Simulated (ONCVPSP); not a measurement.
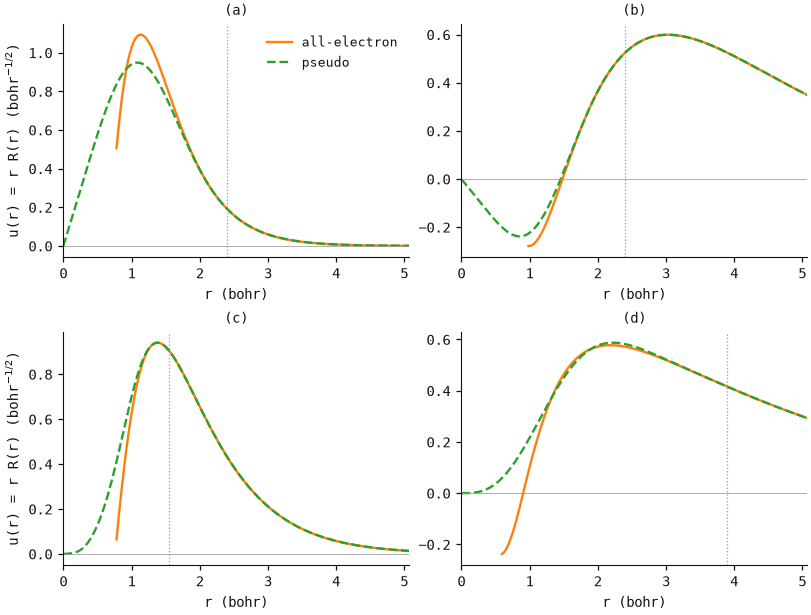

Partial waves u(r) = r R(r), all-electron (solid) and pseudo (dashed). Dotted lines mark the matching radii. The all-electron curves start outside the innermost oscillations, which aren't drawn.

ONCVPSP 4.0.1, LDA (Perdew-Zunger), scalar-relativistic. The levels are (a) -64.23 eV, (b) -4.99 eV, (c) -28.07 eV, (d) -1.66 eV.

Identify the atom and the shell in each panel.

Answer. Fermium (Fm), core [Xe] 4f14 5d10 5f11, valence 6s2 6p6 6d1.5 7s1.5 (neutral): (a) 6s, (b) 7s, (c) 6p, (d) 6d.

Are the pseudo-waves norm-conserving?

Answer. Yes. The ONCV scheme keeps the all-electron norm inside the radius.

Time and hardware: the ONCVPSP run behind this took 3.4 s of wall time on one thread (processor not recorded).
